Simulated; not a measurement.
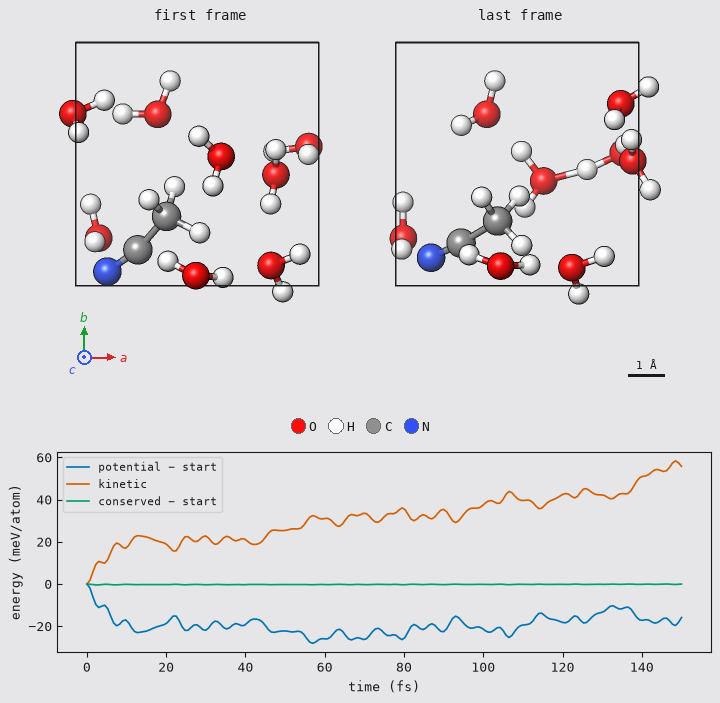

Molecular dynamics of a periodic cell with 8 H2O + 1 CH3CN at 0.94 g/cm³, 150 fs long. It starts from the last geometry of an earlier run. A ball-and-stick model of the simulation cell, seen along the c axis.

Level of theory: DFT LDA, scalar-relativistic, plane waves, PAW. Run with plane-wave cutoff 420 eV; k-point mesh 1 × 1 × 1; Fermi-Dirac smearing 0.02 eV; Nosé-Hoover thermostat (NVT); set temperature 400 K; time step 0.75 fs; atoms at rest at the start; thermostat time 100.0 fs.

> Is this trajectory numerically sound?

The conserved quantity stays between −0.39 and 0.023 meV per atom of its start. A straight-line fit has a slope that amounts to +0.18 meV per atom over 150 fs (0.6 % of the mean kinetic energy), and the ripple about it is 0.6 % of the kinetic energy's fluctuation. With a drift under 2 % and a ripple under 7 %, the integration is accurate. The atoms start at rest, so the thermostat has only the motion that the forces set off to work on. Over the second half the temperature averages 324 K (spread ±57 K). The potential energy still changes at the end, so equilibrium isn't shown. The potential energy in the second half lies on average 18.4 meV per atom below the first frame.

Limits of the set-up: the periodic images lie only 6.9 Å apart, so the values are limited by the cell's size.

Time and hardware: a run of the LDA dynamics calculation behind this (30 atoms in its input) took 1.8 min on one thread of AMD EPYC 9R45 (Zen 5). The command was `dft run input.yaml --threads 1 --pin off --max-ram 3072MiB --backend cpu --events-out ev --progress --plain --runs-dir out`. The host was shared, and the program was a development build.
